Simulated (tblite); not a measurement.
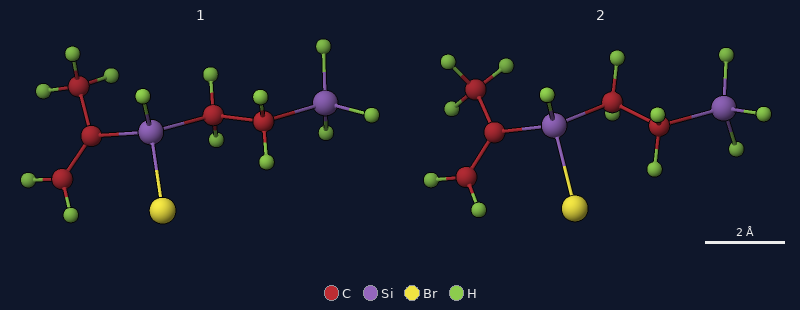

Two geometries of C5H13BrSi2, drawn at one scale. One is the start of a relaxation, the other its converged end. A ball-and-stick model, seen from a free direction.

Computed with GFN2-xTB geometry optimisation, gas phase (tblite). 

**Which geometry has the lower energy?**

Structure 1 is the relaxed one. The largest move after the best rigid fit is that of an H atom, 0.71 Å. By element the largest moves are H 0.71 Å, Br 0.46 Å, C 0.33 Å, Si 0.19 Å. Some distances before and after: C–Si 1.831 → 1.884 Å, C–Si 1.855 → 1.901 Å, C–H 1.137 → 1.092 Å, Br–Si 2.274 → 2.233 Å. Bond angles that change, for instance: Si–C–C 104.3° → 113.3°, C–C–Si 121.6° → 115.2°, C–Si–H 114.5° → 108.6°. Among other motions, groups turn about C–Si by about 35°, C–C by about 30°. Over 105 geometry steps the energy falls by 58.7 kJ/mol. The run took 2.6 s on 1 thread of Intel(R) Xeon(R) Processor @ 2.50GHz, on a shared host.
